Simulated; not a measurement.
# A look at 72B₂O₃–28MgO (mol %) glass

A 72B₂O₃–28MgO (mol %) glass at 2.26 g/cm³. The cell comes from a melt at 3000 K, run with Guillot and Sator's pair potential (2007) with the boron terms of Wang and co-workers (2018) and cooled to 300 K at 20 K/ps. After that the atoms were relaxed with r²SCAN in the fixed cell. At this density r²SCAN finds a pressure of −1.7 GPa: the cell would rather shrink. The frame is the periodic cell; solids at its faces reach over the edge.

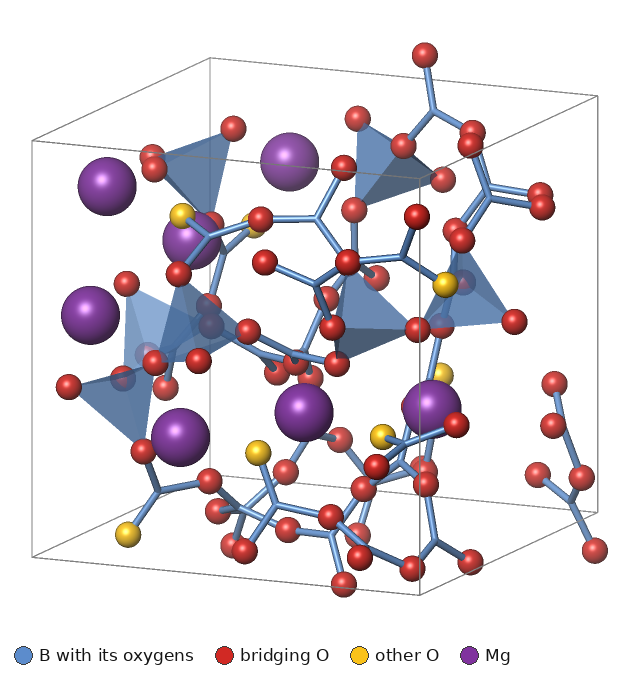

Each solid has a B atom inside and that atom's oxygens at its corners; atoms with fewer than four oxygens are drawn with sticks. 54 of the 61 oxygens (red) bridge: they belong to two or more such atoms. The other 7 (yellow) don't. Neighbouring groups share one corner each, never an edge. From a yellow oxygen the nearest Mg is 1.9 Å away on average, from a red one 3.1 Å: Mg sits where the network is cut.

Unless a measurement is named, the values are calculated.

Cost of the run (relaxation of atoms, r2SCAN, Mg7B36O61, 104 atoms, k-mesh 1×1×1, cutoff 500 eV): 15 min of wall time on 4 threads of Intel Xeon Platinum 8559C (Emerald Rapids), shared host.
